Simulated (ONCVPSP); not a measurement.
Pseudopotential generation, with input and output: Es

Einsteinium (Es, Z = 99), core [Xe] 4f14, reference valence 5d10 5f11 6s2 6p6 6d0.5 7s1.5, valence charge 31. Level asked for: ONCV potential, PBE, scalar-relativistic, made with ONCVPSP 4.0.1.

## The input
```
# ATOM AND REFERENCE CONFIGURATION
# atsym  z   nc   nv     iexc    psfile
  Es 99.00   12    6        4      upf
#
#   n    l    f
    1    0    2.00
    2    0    2.00
    2    1    6.00
    3    0    2.00
    3    1    6.00
    3    2   10.00
    4    0    2.00
    4    1    6.00
    4    2   10.00
    4    3   14.00
    5    0    2.00
    5    1    6.00
    5    2   10.00
    5    3   11.00
    6    0    2.00
    6    1    6.00
    6    2    0.50
    7    0    1.50
#
# PSEUDOPOTENTIAL AND OPTIMIZATION
# lmax
    3
#
#   l,   rc,      ep,       ncon, nbas, qcut
    0    1.95    0.00    4    8    9.30
    1    2.75    0.00    4    7    5.60
    2    1.25    0.00    4    9   14.60
    3    1.05    0.00    3    7   13.80
#
# LOCAL POTENTIAL
# lloc, lpopt,  rc(5),   dvloc0
    4    3    1.05    1.00
#
# VANDERBILT-KLEINMAN-BYLANDER PROJECTORs
# l, nproj, debl
    0    2    1.40
    1    2    2.20
    2    2    2.40
    3    2    1.30
#
# MODEL CORE CHARGE
# icmod, fcfact, rcfact
    0    0.00    0.00
#
# LOG DERIVATIVE ANALYSIS
# epsh1, epsh2, depsh
   -6.00    5.00    0.04
#
# OUTPUT GRID
# rlmax, drl
    6.00    0.01
#
# TEST CONFIGURATIONS
# ncnf
    4
# nvcnf
#   n    l    f
    6
    5    2   10.00
    5    3   11.00
    6    0    2.00
    6    1    6.00
    6    2    0.00
    7    0    2.00
#
    6
    5    2   10.00
    5    3   11.00
    6    0    2.00
    6    1    6.00
    6    2    0.00
    7    0    1.00
#
    6
    5    2   10.00
    5    3   11.00
    6    0    2.00
    6    1    6.00
    6    2    0.00
    7    0    0.00
#
    6
    5    2   10.00
    5    3    9.00
    6    0    2.00
    6    1    6.00
    6    2    0.00
    7    0    0.00
#
```

Hardware: 1 CPU thread, shared host.

Command:
```bash
oncvpsp.x < Es.dat > Es.out
```

## Log (extracts)
```
ONCVPSP  (Optimized Norm-Conservinng Vanderbilt PSeudopotential)
scalar-relativistic version 4.0.1

#   n    l    f        energy (Ha)
    1    0    2.00    -5.1219746E+03
    2    0    2.00    -9.8559168E+02
    2    1    6.00    -7.9381645E+02
    3    0    2.00    -2.5450580E+02
    3    1    6.00    -2.0223467E+02
    3    2   10.00    -1.6236262E+02
    4    0    2.00    -6.7506394E+01
    4    1    6.00    -5.0510508E+01
    4    2   10.00    -3.5323046E+01
    4    3   14.00    -1.9865469E+01
    5    0    2.00    -1.5422192E+01
    5    1    6.00    -1.0000033E+01
    5    2   10.00    -4.8313994E+00
    5    3   11.00    -1.6601720E-01
    6    0    2.00    -2.1364710E+00
    6    1    6.00    -9.0108259E-01
    6    2    0.50    -2.5381041E-02
    7    0    1.50    -1.4947179E-01

Reference configufation results
  iterations    41
  all-electron total energy (Ha)   -3.38309617D+04

Begin loop to  construct optimized pseudo wave functions
and semi-local pseudopoentials for all angular momenta

Calculating optimized projector #   1

 for l=   0

    Fraction of norm inside rc  0.937359
    Optimizing pswf for qcut=   9.29 a_B^-1,  ecut=  43.15 Ha
    Residual kinetic energy error=  1.27D-08 Ha
 ERROR pspot:  first pseudo wave function has node,          program will stop
 ERROR pspot: try changing psp parameters for this l
```

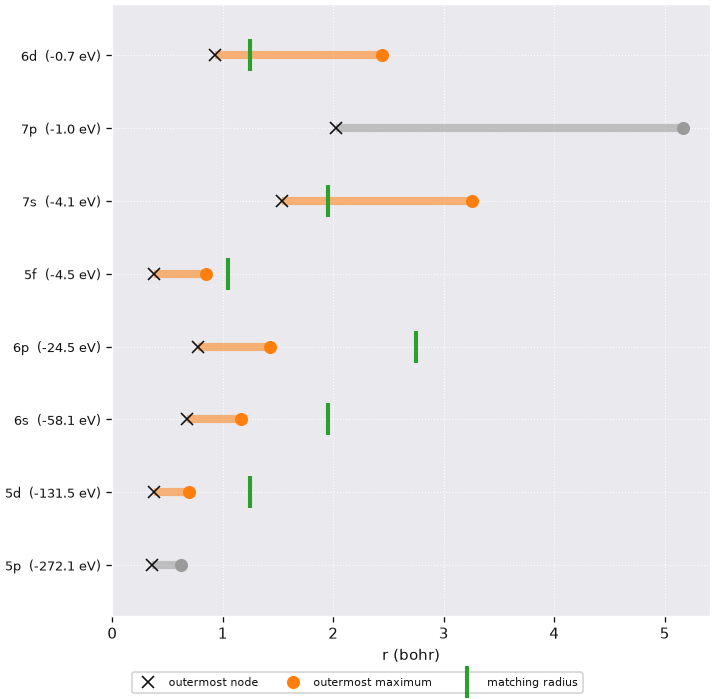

*Outer shells of the all-electron reference atom: each bar runs from the outermost node (or the nucleus) to the outermost maximum of u(r); the tick is the radius chosen for the pseudo-wave. Shells without a tick have no pseudo-wave of their own. Levels, nodes and maxima are from ld1.x, scalar-relativistic.*

- Radii against the shells: 5d: 1.25 bohr, outside the maximum; 6s: 1.95 bohr, outside the maximum; 6p: 2.75 bohr, outside the maximum; 5f: 1.05 bohr, outside the maximum; 7s: 1.95 bohr, between node and maximum; 6d: 1.25 bohr, between node and maximum.

## Outcome

```tsv
quantity	value
outcome	ended with an error
```

## Diagnosis

The generator stopped with the message “ERROR pspot: first pseudo wave function has node, program will stop”. In words: the optimised pseudo-wave of the first projector has a node, so the radial equation cannot be inverted for a potential. It was at work on the s channel when it stopped.

The ONCVPSP run behind this lasted 0.3 s of wall time on one thread (processor not recorded).
